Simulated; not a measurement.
# Al3Pt2: a trial structure relaxed, part 2 of 3

Where does Al3Pt2 go from the start given, tetradymite type (R-3m, No. 166)?

DFT PBE, scalar-relativistic, plane waves, PAW. Earlier steps stand in the parts before.

## (3) Rough relaxation on the coarse mesh

input.yaml

```yaml
crystal:
  lattice:
    - [1.7092312988, 0.9868251504, 7.923154087]
    - [-1.7092312988, 0.9868251504, 7.923154087]
    - [0.0, -1.9736503009, 7.923154087]
  atoms:
    - { symbol: Al, position: [0.0, 0.0, 0.0] }
    - { symbol: Al, position: [0.2095, 0.2095, 0.2095] }
    - { symbol: Al, position: [0.7905, 0.7905, 0.7905] }
    - { symbol: Pt, position: [0.4, 0.4, 0.4] }
    - { symbol: Pt, position: [0.6, 0.6, 0.6] }
basis:
  ecutwfc: 420
kpoints:
  mp_grid: { grid: [6, 6, 6] }
hamiltonian:
  xc: pbe
scf:
  occupations: { method: gaussian, width: 0.1 }
  lower_state_search: "off"
output:
  forces: true
  stress: true
  eigenvalues: true
relax:
  adjacent_minimum: "off"
  f_tol: 0.04
  max_steps: 70
  cell: { stress_tol: 0.4 }
```

Command:

```sh
$ dft run input.yaml --threads 1 --pin off --max-ram 2560MiB --backend cpu --events-out ev --progress --plain --runs-dir out
```

Standard output:

```text
Warning: RAYON_NUM_THREADS=1 ignored (pool sized by the plan → 1); use --threads N
basis.fft_grid_basis auto: the FFT boxes are laid along the combinations [[1, 0, -1], [0, 1, -1], [0, 0, 1]] of the cell's own vectors, 3.418, 3.418 and 8.165 Å long. The dense box has 24×24×60 points. Along the cell's own vectors, as sized, it would have 60×60×60, 6.25 times as many. Of the 12 symmetry operations that the crystal satisfies within crystal.symmetry.tolerance (time reversal apart; of a slab, those that keep its plane) the dense box along the cell's own vectors carries 12, and the one as laid loses 8 of those. basis.fft_grid_basis: typed keeps the cell's own vectors: state it where this run's energies or levels are differenced outside the engine with another run's, or held beside a run that keeps those vectors.
Engine: dft, x86_64-unknown-linux-gnu
Pseudopotentials: kind: paw
Pseudopotential: Al, paw, valence charge 3, recommended cutoff 420 eV (normal), Al.paw
Pseudopotential: Pt, paw, valence charge 18, recommended cutoff 420 eV (normal), Pt.paw
Functional definition: PBE
  parameter kappa = 0.804
  parameter beta = 0.06672455060314922
  exchange = pbe_x(kappa = kappa, mu = beta*pi^2/3)
  correlation = pbe_c(beta = beta)
Crystal: 5 atoms, lattice volume = 80.184 Å³
Basis set: ecut = 420 eV, 1545 PW (Γ), FFT grids on a1−a3, a2−a3, a3, exchange–correlation on 48×48×120 points (8 copies of the dense FFT grid, shifted against one another)
Bands: 28, of which v1, the nominal top of the filled ones, is band 23 counted from 1 (22 counted from 0)
Symmetry: 12 space group operations
Space group: R-3m (ITA 166), of the structure as read, at distance tolerance 4.3e-5 Å
k-points: 32 of 216
Non-local potential: Al, projectors of the file, l = 0: 2, l = 1: 2, l = 2: 1
Non-local potential: Pt, projectors of the file, l = 0: 3, l = 1: 2, l = 2: 2, l = 3: 1
PAW form: soft (Blöchl's): semilocal exchange-correlation on the pseudo side does not see the compensation charge
PAW one-centre angular grid: Al, 110 points (default); XC on 64 Gauss nodes
PAW one-centre angular grid: Pt, 590 points (default); XC on 64 Gauss nodes
Initial density: superposition of atomic densities (neutral atoms: chi_scale 0, normalization atom), corrected by the library's trained network
Initial wavefunctions: pseudopotential atomic-orbital guess
Functional: x = pbe(κ = 0.804, μ = 0.2195149727645171), c = pbe(β = 0.06672455060314922)
SCF iter   1: F=—  HF=-26660.333590 eV  |F-HF|=—  |Δ(HF+E_count)|=         —  Δρ=3.19e-3  dr2=1.49e-2  ethr=1.77e-3  ⟨swp⟩=6.9  Hψ=4142  notcnv=0
preconditioner: auto → Kerker (q_TF=auto, 2.478 Å⁻¹)  [metal: Δε(μ)=0.050 eV  Ē_g=7.233 eV  σ=0.100 eV  W_gap=0.27  n_scr=24 (ndim 8)  ℏωp=22.3 eV  f_vac=0.000  D(μ)=1.85/eV (n_scr^D=4)]
SCF iter   2: F=—  HF=-26660.331693 eV  |F-HF|=—  |Δ(HF+E_count)|=   1.90e-3  Δρ=1.92e-3  dr2=7.57e-3  ethr=3.32e-5  ⟨swp⟩=1.2  Hψ=1161  notcnv=0
SCF iter   3: F=—  HF=-26660.329848 eV  |F-HF|=—  |Δ(HF+E_count)|=   1.84e-3  Δρ=4.64e-4  dr2=1.92e-4  ethr=1.68e-5  ⟨swp⟩=2.2  Hψ=1174  notcnv=0
SCF iter   4: F=—  HF=-26660.329816 eV  |F-HF|=—  |Δ(HF+E_count)|=   3.21e-5  Δρ=1.87e-4  dr2=3.68e-5  ethr=4.27e-7  ⟨swp⟩=2.5  Hψ=1480  notcnv=0
SCF iter   5: F=—  HF=-26660.329826 eV  |F-HF|=—  |Δ(HF+E_count)|=   9.60e-6  Δρ=4.23e-5  dr2=2.97e-6  ethr=8.17e-8  ⟨swp⟩=1.3  Hψ=878  notcnv=0
SCF iter   6: F=—  HF=-26660.329825 eV  |F-HF|=—  |Δ(HF+E_count)|=   2.75e-7  Δρ=1.16e-5  dr2=1.33e-7  ethr=6.60e-9  ⟨swp⟩=2.2  Hψ=1182  notcnv=0
SCF iter   7: F=-26660.329825 eV  HF=-26660.329825 eV  |F-HF|=2.18e-11  |Δ(HF+E_count)|=   2.89e-9  Δρ=2.06e-6  dr2=3.38e-9  ethr=2.22e-10  ⟨swp⟩=6.8  Hψ=3377  notcnv=0
SCF 1 converged in 7 iterations: F = -26660.329825 eV  dr2 = 3.38e-9
relax step   1: F+E_penalty+E_count = -26660.32982528 eV  Δ(F+E_penalty+E_count) = +0.000e0 eV  max|allowed force component| = 9.351e-1 eV/Å  Δτ_max = 0.0000 Å  P = +16.203 GPa  Ω = 80.184 Å³  (7 SCF iters, dr2 threshold 1.00e-7 eV, accepted)
Crystal: 5 atoms, lattice volume = 90.160 Å³
Basis set: ecut = 420 eV, 1767 PW (Γ), FFT grids on a1−a3, a2−a3, a3, exchange–correlation on 48×48×120 points (8 copies of the dense FFT grid, shifted against one another)
Initial density: handed on by an earlier stage of this run
Initial wavefunctions: those handed on with the density
iter 1 solved again at ethr=1.04e-3 eV; its pass at ethr=3.10e-3 eV (dr2=4.70e-1 eV) is discarded
SCF iter   1: F=—  HF=-26660.859130 eV  |F-HF|=—  |Δ(HF+E_count)|=         —  Δρ=1.31e-2  dr2=4.71e-1  ethr=1.04e-3  ⟨swp⟩=1.0  Hψ=5193  notcnv=0
preconditioner: auto → Kerker (q_TF=auto, 2.430 Å⁻¹)  [metal: Δε(μ)=0.032 eV  Ē_g=6.707 eV  σ=0.100 eV  W_gap=0.18  n_scr=30 (ndim 8)  ℏωp=21.1 eV  f_vac=0.000  D(μ)=2.44/eV (n_scr^D=16)]
SCF iter   2: F=—  HF=-26660.798923 eV  |F-HF|=—  |Δ(HF+E_count)|=   6.02e-2  Δρ=5.96e-3  dr2=9.43e-2  ethr=1.04e-3  ⟨swp⟩=2.0  Hψ=1056  notcnv=0
SCF iter   3: F=—  HF=-26660.789027 eV  |F-HF|=—  |Δ(HF+E_count)|=   9.90e-3  Δρ=2.11e-3  dr2=1.71e-2  ethr=2.10e-4  ⟨swp⟩=1.0  Hψ=1016  notcnv=0  defer=1
SCF iter   4: F=—  HF=-26660.786777 eV  |F-HF|=—  |Δ(HF+E_count)|=   2.25e-3  Δρ=5.29e-4  dr2=8.90e-4  ethr=3.81e-5  ⟨swp⟩=1.3  Hψ=933  notcnv=0  defer=1
SCF iter   5: F=—  HF=-26660.786694 eV  |F-HF|=—  |Δ(HF+E_count)|=   8.30e-5  Δρ=1.54e-4  dr2=2.12e-5  ethr=1.98e-6  ⟨swp⟩=2.1  Hψ=1104  notcnv=0  defer=1
SCF iter   6: F=—  HF=-26660.786700 eV  |F-HF|=—  |Δ(HF+E_count)|=   6.01e-6  Δρ=4.85e-5  dr2=3.05e-6  ethr=4.71e-8  ⟨swp⟩=2.6  Hψ=1531  notcnv=0  defer=1
SCF iter   7: F=-26660.786700 eV  HF=-26660.786700 eV  |F-HF|=9.13e-8  |Δ(HF+E_count)|=   3.72e-8  Δρ=1.22e-5  dr2=1.98e-7  ethr=1.11e-9  ⟨swp⟩=7.0  Hψ=3974  notcnv=0
SCF 2 converged in 7 iterations: F = -26660.786700 eV  dr2 = 1.98e-7
relax step   2: F+E_penalty+E_count = -26660.78669970 eV  Δ(F+E_penalty+E_count) = -4.569e-1 eV  max|allowed force component| = 3.131e-1 eV/Å  Δτ_max = 0.0564 Å  P = +0.209 GPa  Ω = 90.160 Å³  energy of the carried Pulay correction = -3.938e-3 eV  (7 SCF iters, dr2 threshold 5.00e-7 eV, accepted)
Crystal: 5 atoms, lattice volume = 90.036 Å³
Basis set: ecut = 420 eV, 1773 PW (Γ), FFT grids on a1−a3, a2−a3, a3, exchange–correlation on 48×48×120 points (8 copies of the dense FFT grid, shifted against one another)
iter 1 solved again at ethr=5.93e-6 eV; its pass at ethr=3.10e-3 eV (dr2=2.67e-3 eV) is discarded
SCF iter   1: F=—  HF=-26660.798857 eV  |F-HF|=—  |Δ(HF+E_count)|=         —  Δρ=1.54e-3  dr2=2.58e-3  ethr=5.93e-6  ⟨swp⟩=2.0  Hψ=4717  notcnv=0
preconditioner: auto → Kerker (q_TF=auto, 2.430 Å⁻¹)  [metal: Δε(μ)=0.031 eV  Ē_g=6.575 eV  σ=0.100 eV  W_gap=0.17  n_scr=30 (ndim 8)  ℏωp=21.1 eV  f_vac=0.000  D(μ)=2.04/eV (n_scr^D=4)]
SCF iter   2: F=—  HF=-26660.798548 eV  |F-HF|=—  |Δ(HF+E_count)|=   3.09e-4  Δρ=8.51e-4  dr2=8.81e-4  ethr=5.73e-6  ⟨swp⟩=1.0  Hψ=896  notcnv=0
SCF iter   3: F=—  HF=-26660.798378 eV  |F-HF|=—  |Δ(HF+E_count)|=   1.70e-4  Δρ=1.40e-4  dr2=5.28e-5  ethr=1.96e-6  ⟨swp⟩=1.6  Hψ=983  notcnv=0
SCF iter   4: F=—  HF=-26660.798391 eV  |F-HF|=—  |Δ(HF+E_count)|=   1.38e-5  Δρ=5.77e-5  dr2=3.33e-6  ethr=1.17e-7  ⟨swp⟩=2.2  Hψ=1257  notcnv=0
SCF iter   5: F=-26660.798390 eV  HF=-26660.798391 eV  |F-HF|=1.76e-7  |Δ(HF+E_count)|=   6.34e-7  Δρ=1.35e-5  dr2=3.00e-7  ethr=1.11e-9  ⟨swp⟩=5.6  Hψ=3819  notcnv=0
SCF 3 converged in 5 iterations: F = -26660.798390 eV  dr2 = 3.00e-7
relax step   3: F+E_penalty+E_count = -26660.79839049 eV  Δ(F+E_penalty+E_count) = -1.169e-2 eV  max|allowed force component| = 2.222e-1 eV/Å  Δτ_max = 0.0110 Å  P = -0.094 GPa  Ω = 90.036 Å³  energy of the carried Pulay correction = -3.892e-3 eV  (5 SCF iters, dr2 threshold 5.00e-7 eV, accepted)
[... from here on, the SCF cycles and remarks between the steps are left out ...]
relax step   4: F+E_penalty+E_count = -26660.85696089 eV  Δ(F+E_penalty+E_count) = -5.857e-2 eV  max|allowed force component| = 2.209e-1 eV/Å  Δτ_max = 0.0518 Å  P = -0.654 GPa  Ω = 88.263 Å³  energy of the carried Pulay correction = -3.225e-3 eV  (7 SCF iters, dr2 threshold 5.00e-7 eV, accepted)
relax step   5: F+E_penalty+E_count = -26660.90746849 eV  Δ(F+E_penalty+E_count) = -5.051e-2 eV  max|allowed force component| = 8.596e-1 eV/Å  Δτ_max = 0.0513 Å  P = -0.518 GPa  Ω = 85.550 Å³  energy of the carried Pulay correction = -2.177e-3 eV  (6 SCF iters, dr2 threshold 5.00e-7 eV, accepted)
relax step   6: F+E_penalty+E_count = -26661.17210534 eV  Δ(F+E_penalty+E_count) = -2.646e-1 eV  max|allowed force component| = 1.003e0 eV/Å  Δτ_max = 0.0490 Å  P = -0.501 GPa  Ω = 81.978 Å³  energy of the carried Pulay correction = -7.435e-4 eV  (7 SCF iters, dr2 threshold 5.00e-7 eV, accepted)
relax step   7: F+E_penalty+E_count = -26661.47349609 eV  Δ(F+E_penalty+E_count) = -3.014e-1 eV  max|allowed force component| = 7.745e-1 eV/Å  Δτ_max = 0.0465 Å  P = +0.487 GPa  Ω = 78.005 Å³  energy of the carried Pulay correction = +9.263e-4 eV  (7 SCF iters, dr2 threshold 5.00e-7 eV, accepted)
relax step   8: F+E_penalty+E_count = -26661.16332571 eV  Δ(F+E_penalty+E_count) = +3.102e-1 eV  max|allowed force component| = 2.215e0 eV/Å  Δτ_max = 0.1946 Å  P = +5.672 GPa  Ω = 75.459 Å³  energy of the carried Pulay correction = +2.041e-3 eV  (7 SCF iters, dr2 threshold 5.00e-7 eV, rejected (line search))
relax step   9: F+E_penalty+E_count = -26661.56618257 eV  Δ(F+E_penalty+E_count) = -9.269e-2 eV  max|allowed force component| = 2.166e-1 eV/Å  Δτ_max = 0.0532 Å  P = +0.060 GPa  Ω = 76.528 Å³  energy of the carried Pulay correction = +1.569e-3 eV  (8 SCF iters, accepted)
relax step  10: F+E_penalty+E_count = -26661.56919862 eV  Δ(F+E_penalty+E_count) = -3.016e-3 eV  max|allowed force component| = 1.081e-1 eV/Å  Δτ_max = 0.0181 Å  P = +0.172 GPa  Ω = 76.290 Å³  energy of the carried Pulay correction = +1.673e-3 eV  (6 SCF iters, dr2 threshold 5.00e-7 eV, accepted)
relax step  11: F+E_penalty+E_count = -26661.57057950 eV  Δ(F+E_penalty+E_count) = -1.381e-3 eV  max|allowed force component| = 6.562e-2 eV/Å  Δτ_max = 0.0084 Å  P = -0.087 GPa  Ω = 76.650 Å³  energy of the carried Pulay correction = +1.515e-3 eV  (6 SCF iters, dr2 threshold 5.00e-7 eV, accepted)
relax step  12: F+E_penalty+E_count = -26661.57173264 eV  Δ(F+E_penalty+E_count) = -1.153e-3 eV  max|allowed force component| = 3.557e-3 eV/Å  Δτ_max = 0.0039 Å  P = -0.093 GPa  Ω = 76.476 Å³  energy of the carried Pulay correction = +1.592e-3 eV  (6 SCF iters, dr2 threshold 4.49e-7 eV, accepted)
relax step  13: F+E_penalty+E_count = -26661.74294128 eV  Δ(F+E_penalty+E_count) = -1.712e-1 eV  max|allowed force component| = 1.079e-3 eV/Å  Δτ_max = 0.0000 Å  P = +2.520 GPa  Ω = 76.476 Å³  stress off target by 7.43e0 GPa  SCF on the basis re-selected at this cell (its energy is not comparable with the rows above)  (6 SCF iters)
relax step  14: F+E_penalty+E_count = -26661.78414694 eV  Δ(F+E_penalty+E_count) = -4.121e-2 eV  max|allowed force component| = 9.656e-2 eV/Å  Δτ_max = 0.0007 Å  P = -1.775 GPa  Ω = 78.104 Å³  energy of the carried Pulay correction = -7.191e-4 eV  (6 SCF iters, dr2 threshold 5.00e-7 eV, accepted)
relax step  15: F+E_penalty+E_count = -26661.78999230 eV  Δ(F+E_penalty+E_count) = -5.845e-3 eV  max|allowed force component| = 1.234e-2 eV/Å  Δτ_max = 0.0053 Å  P = -0.177 GPa  Ω = 77.336 Å³  energy of the carried Pulay correction = -4.122e-4 eV  (6 SCF iters, dr2 threshold 5.00e-7 eV, accepted)
iter 1 solved again at ethr=1.19e-7 eV; its pass at ethr=3.10e-3 eV (dr2=5.37e-5 eV) is discarded
SCF iter   1: F=—  HF=-26661.790526 eV  |F-HF|=—  |Δ(HF+E_count)|=         —  Δρ=6.65e-5  dr2=3.10e-7  ethr=1.19e-7  ⟨swp⟩=3.0  Hψ=6276  notcnv=0
preconditioner: auto → Kerker (q_TF=auto, 2.493 Å⁻¹)  [metal: Δε(μ)=0.019 eV  Ē_g=7.609 eV  σ=0.100 eV  W_gap=0.11  n_scr=14 (ndim 8)  ℏωp=22.7 eV  f_vac=0.000  D(μ)=1.51/eV (n_scr^D=6)]
SCF iter   2: F=—  HF=-26661.790489 eV  |F-HF|=—  |Δ(HF+E_count)|=   3.73e-5  Δρ=3.35e-5  dr2=7.20e-8  ethr=6.88e-10  ⟨swp⟩=2.0  Hψ=1356  notcnv=0
iter 3 did not close the SCF: its close was put off for the readings that it lacked (scf_convergence_deferred on its scf_iter line)
SCF iter   3: F=-26661.790490 eV  HF=-26661.790490 eV  |F-HF|=1.42e-8  |Δ(HF+E_count)|=   1.05e-6  Δρ=4.01e-6  dr2=1.68e-9  ethr=1.60e-10  ⟨swp⟩=2.1  Hψ=1600  notcnv=0
iter 4 did not close the SCF: its close was put off for the readings that it lacked (scf_convergence_deferred on its scf_iter line)
SCF iter   4: F=-26661.790490 eV  HF=-26661.790490 eV  |F-HF|=2.55e-11  |Δ(HF+E_count)|=   1.45e-8  Δρ=6.13e-7  dr2=2.34e-10  ethr=3.72e-12  ⟨swp⟩=2.3  Hψ=1475  notcnv=0
iter 5 did not close the SCF: its close was put off for the readings that it lacked (scf_convergence_deferred on its scf_iter line)
SCF iter   5: F=-26661.790490 eV  HF=-26661.790490 eV  |F-HF|=1.09e-11  |Δ(HF+E_count)|=  9.46e-11  Δρ=9.36e-8  dr2=1.78e-11  ethr=1.00e-12  ⟨swp⟩=1.0  Hψ=897  notcnv=0
SCF iter   6: F=-26661.790490 eV  HF=-26661.790490 eV  |F-HF|=1.09e-11  |Δ(HF+E_count)|=  1.46e-11  Δρ=1.87e-8  dr2=5.99e-13  ethr=1.00e-12  ⟨swp⟩=1.1  Hψ=1994  notcnv=0
SCF 16 converged in 6 iterations: F = -26661.790490 eV  dr2 = 5.99e-13
relax step  16: F+E_penalty+E_count = -26661.79049016 eV  Δ(F+E_penalty+E_count) = -4.979e-4 eV  max|allowed force component| = 1.239e-2 eV/Å  Δτ_max = 0.0000 Å  P = -0.171 GPa  Ω = 77.336 Å³  stress off target by 3.12e-1 GPa  SCF on the basis re-selected at this cell (its energy is not comparable with the rows above)  (6 SCF iters)
basis re-selected at this cell: Δ(F+E_penalty+E_count) = -4.979e-4 eV, ΔP = +0.006 GPa vs the last step (what re-selecting the basis moved, of the pressure what is left beyond the Pulay correction that the steps carried, after the strain that the cell walked since its last selection, with what the two solves' SCF thresholds leave and, on support functions, any second-order correction that the steps lacked; it is no measure of the basis error at this ecutwfc). This SCF's stress stands 3.12e-1 GPa from its target on what of the cell is left free (relax.cell.stress_tol is 4.00e-1 GPa) and its largest allowed force component is 1.24e-2 eV/Å (relax.f_tol is 4.00e-2 eV/Å): within both
SCF converged after 6 iterations
Free energy (F): -26661.790490 eV
Harris-Foulkes:  -26661.790490 eV  (|F-HF|=1.09e-11)
Internal energy: -26661.782920 eV  (E = F + TS)
E sigma→0 (E₀):  -26661.786705 eV
Entropy (-TS):   -0.007570 eV (-1.514 meV/atom)
Fermi energy:    14.320310 eV
--- Per-component energies (eV) ---
  E_band       = -510.660939
  E_kinetic    = 1348.411168
  E_local      = -6390.207135  (includes V_loc(G=0)·N_el)
  E_nonlocal   = 428.402773
  E_hartree    = 2693.373374
  E_xc         = -645.388602
  E_vxc        = -696.056568  (∫ρ·V_xc dr)
  E_paw        = -20309.933339  (= ΣΔE_a)
  E_vpaw       = -587.958256  (= ΣTr[D̂ρ^β])
  E_aug_tail   = 0.000385  (compensation charges beyond the density's cutoff)
  E_ewald      = -3786.441545
  E_smearing   = -0.007570  (= −TS)
  E_closure    = 0.000000  (closes the sum)
  Σ components = -26661.790490   (vs F -26661.790490, Δ=0.00e0)
--- Forces (eV/Å), atoms counted from 1 ---
  atom   1  Al     0.00000000     0.00000000     0.00000000
  atom   2  Al    -0.00000000     0.00000000    -0.00169577
  atom   3  Al     0.00000000    -0.00000000     0.00169577
  atom   4  Pt    -0.00000000    -0.00000000     0.01238967
  atom   5  Pt     0.00000000     0.00000000    -0.01238967
  max |Σ_I F_I| component: 6.47e-32 eV/Å
--- Stress (GPa, compression-positive) ---
       -0.312284      -0.000000      -0.000000
       -0.000000      -0.312284      -0.000000
       -0.000000      -0.000000       0.112056
  P = ⅓ Tr σ = -0.1708 GPa (-1.708 kbar)
--- Band table (eV; the first three rows and the last of 32) ---
  k-point 0: bands = ["-84.4700", "-84.4700", "-38.8158", "-38.8148", "-38.5706", "-38.5706", "-38.5705", "-38.5705", "3.2651", "4.8228", "4.8253", "7.8135", "8.1465", "10.5620", "10.5620", "10.5705", "10.5705", "10.7844", "10.9620", "11.8432", "11.8432", "11.9062", "11.9062", "17.0542", "19.4827", "23.7880", "24.7218", "24.7218"]
  k-point 1: bands = ["-84.4677", "-84.4676", "-38.8096", "-38.8088", "-38.6191", "-38.6191", "-38.5828", "-38.5827", "3.9647", "5.2721", "5.6664", "8.2877", "8.5962", "10.0350", "10.1450", "10.4178", "10.5558", "11.1134", "11.1291", "11.6674", "11.7564", "12.2743", "12.5085", "17.8336", "19.8458", "19.9144", "21.2761", "22.3230"]
  k-point 2: bands = ["-84.4629", "-84.4629", "-38.7972", "-38.7968", "-38.7154", "-38.7153", "-38.6071", "-38.6070", "5.8565", "6.5718", "7.3846", "8.3822", "8.9866", "9.4661", "10.2087", "10.5423", "10.8602", "11.2744", "11.3905", "12.5383", "12.5480", "13.0361", "13.3893", "15.2205", "17.2456", "17.8655", "20.1702", "20.6938"]
  k-point 31: bands = ["-84.4700", "-84.4700", "-38.8158", "-38.8148", "-38.5706", "-38.5706", "-38.5705", "-38.5705", "3.6163", "3.7200", "6.4098", "6.6270", "8.3828", "10.0948", "10.5619", "10.5619", "10.5705", "10.5705", "11.8421", "11.8421", "11.9074", "11.9074", "12.2039", "15.8830", "20.9872", "22.9115", "24.6781", "24.6781"]
--- Relaxed structure (14 steps of the walk, 13 accepted, 2 SCFs on fresh bases) ---
  F+E_penalty+E_count = -26661.79049016 eV   max|allowed force component| = 1.239e-2 eV/Å   (the final SCF, on the basis selected at the relaxed cell)
  cell:  # Å, volume = 77.3364 Å³
    - [1.4679459731940832, 0.8475190027576374, 10.360323209384019]
    - [-1.4679459731940832, 0.8475190027576374, 10.360323209384019]
    - [4.880130540430978e-17, -1.6950380055806566, 10.360323209378672]
  atoms:
    - { symbol: Al, position: [2.6273225893768934e-19, 2.6273225893769276e-19, 2.6273225893135467e-19] }
    - { symbol: Al, position: [0.2027677240637865, 0.2027677240637865, 0.20276772406378651] }
    - { symbol: Al, position: [0.7972322759362136, 0.7972322759362135, 0.7972322759362135] }
    - { symbol: Pt, position: [0.3985743686465419, 0.39857436864654183, 0.3985743686465419] }
    - { symbol: Pt, position: [0.6014256313534582, 0.6014256313534582, 0.6014256313534582] }
```

It took 30 s on 1 thread of Intel Xeon 6975P-C (Granite Rapids), shared host; peak memory 0.42 GiB.

Relaxation path:

| step | E - E(step 1) (eV/cell) | largest force component (eV/Å) | pressure (GPa) | volume (Å³) |
| --- | --- | --- | --- | --- |
| 1 | 0.0000 | 0.9351 | 16.20 | 80.18 |
| 2 | -0.4569 | 0.3131 | 0.21 | 90.16 |
| 3 | -0.4686 | 0.2222 | -0.09 | 90.04 |
| 4 | -0.5271 | 0.2209 | -0.65 | 88.26 |
| 5 | -0.5776 | 0.8596 | -0.52 | 85.55 |
| 6 | -0.8423 | 1.0031 | -0.50 | 81.98 |
| 7 | -1.1437 | 0.7745 | 0.49 | 78.01 |
| 8 | -0.8335 | 2.2152 | 5.67 | 75.46 |
| 9 | -1.2364 | 0.2166 | 0.06 | 76.53 |
| 10 | -1.2394 | 0.1081 | 0.17 | 76.29 |
| 11 | -1.2408 | 0.0656 | -0.09 | 76.65 |
| 12 | -1.2419 | 0.0036 | -0.09 | 76.48 |
| 13 | -1.4131 | 0.0011 | 2.52 | 76.48 |
| 14 | -1.4543 | 0.0966 | -1.77 | 78.10 |
| 15 | -1.4602 | 0.0123 | -0.18 | 77.34 |
| 16 | -1.4607 | 0.0124 | -0.17 | 77.34 |

Step 1 is the start. Steps 13, 16 each repeat the geometry before them on a plane-wave basis chosen anew, so the energy can jump there without any move. Step 8 was tried and not accepted.

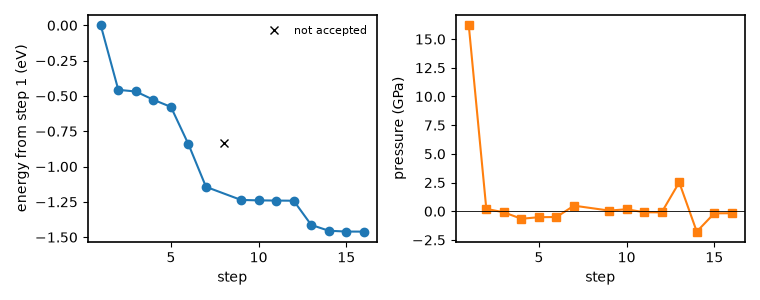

Energy and pressure along the relaxation.

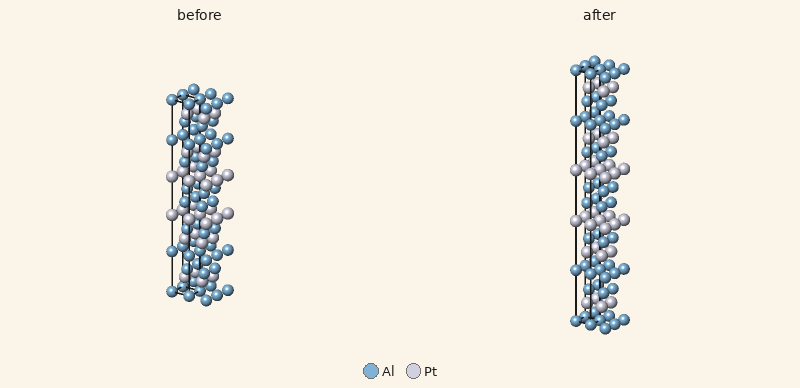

The structure before (left) and after (right) the relaxation, drawn at the same scale.

Lengths and angles in the start's conventional setting:

|  | before | after | change |
| --- | --- | --- | --- |
| a (Å) | 3.418 | 2.936 | -14.1 % |
| b (Å) | 3.418 | 2.936 | -14.1 % |
| c (Å) | 23.769 | 31.081 | +30.8 % |
| volume (Å³/atom) | 16.04 | 15.47 | -3.6 % |
| shortest distance (Å) | 2.396 | 2.643 | +10.3 % |
| space group (0.01 Å) | R-3m | R-3m | same |

Forces and stress were held to the start's 12 operations: a distortion of lower symmetry was not tested.

(Continued in part 3 of 3.)
